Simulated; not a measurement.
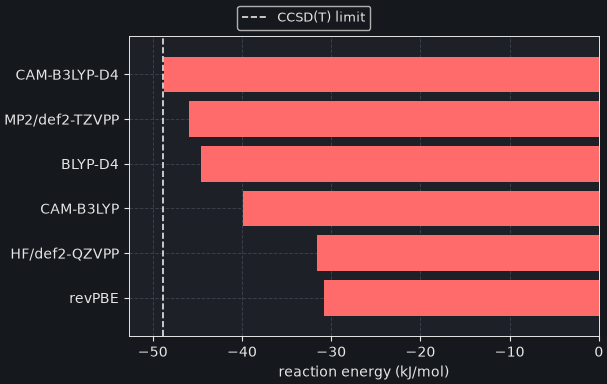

Electronic reaction energy of AlH₃O₃ ([OH][Al]([OH])[OH]) + PH₃ (P) → AlPH₆O₃ ([OH][Al-]([OH])([OH])[PH3+]) (SMILES in brackets) at several levels (functionals in def2-TZVPP unless a basis is named), isolated molecules at PBE0-D4 triple-zeta geometries, minima by their frequencies, no zero-point or thermal terms. The line is frozen-core CCSD(T) at the basis limit (MP2 extrapolated from triple and quadruple zeta, plus CCSD(T) less MP2 in a smaller set). No dispersion term is added to CAM-B3LYP and revPBE. The distance of MP2/def2-TZVPP to the limit includes basis error. The limit lies 4.6 kJ/mol from CCSD(T)/def2-TZVPP, so the line itself is uncertain by a part of that.

> What do zero-point energy and temperature add?

Zero-point change 5.8 kJ/mol; at 298.15 K and 1 bar the CCSD(T) limit plus thermal terms gives an enthalpy of reaction of −42.8 and a free energy of −6.3 kJ/mol (harmonic PBE0-D4 modes, ideal gas).

> Give the values.

```tsv
level	kJ/mol	less CCSD(T) limit
CAM-B3LYP-D4	−48.7	0.1
MP2/def2-TZVPP	−45.9	2.9
BLYP-D4	−44.6	4.2
CAM-B3LYP	−39.9	8.9
HF/def2-QZVPP	−31.6	17.2
revPBE	−30.8	18.0
CCSD(T) limit	−48.8	0.0
```
